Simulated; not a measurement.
```tsv
atom	x (Å)	y (Å)	z (Å)
C	-0.4807	-4.1425	0.7044
C	0.1410	-2.8047	0.9693
F	0.3206	-2.1586	-0.3862
F	-2.6728	-0.5093	-0.6639
F	0.0304	1.1965	0.3951
In	-1.0023	-0.4433	0.3219
O	-0.6091	-1.9415	1.6590
H	-0.6109	-4.6597	1.6659
H	0.1562	-4.7568	0.0536
H	-1.4703	-4.0119	0.2439
H	1.1875	-2.8673	1.3227
```

Geometry: PBE0-D4/def2-SVP; core potentials replace the inner electrons of In.

Level of theory: isolated molecule in a Gaussian basis; Kohn-Sham density functional theory, functional PBE0.

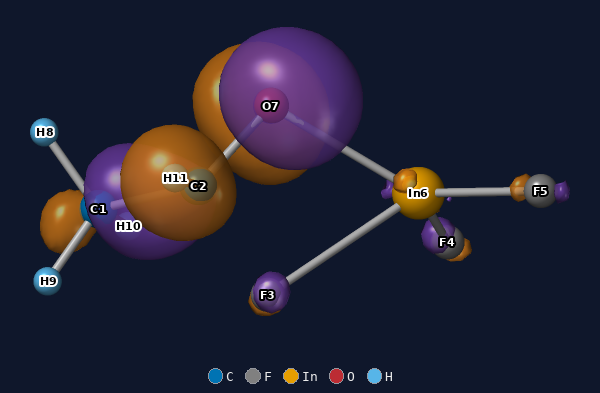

C2H4F3InO. The HOMO at ±0.15 Å⁻³ᐟ² (orange and purple are the two phases), seen from one side.

**Describe this orbital and give its energy.**

It lies mainly on O7 (about 60 %), C2 (about 15 %), C1 (about 10 %) and H11 (about 10 %). Its energy is −8.68 eV.

Cost: the run behind this (11 atoms in its input) took 12 s (wall time) on 2 threads of Arm Neoverse V1. The host was shared, and the program was a development build.
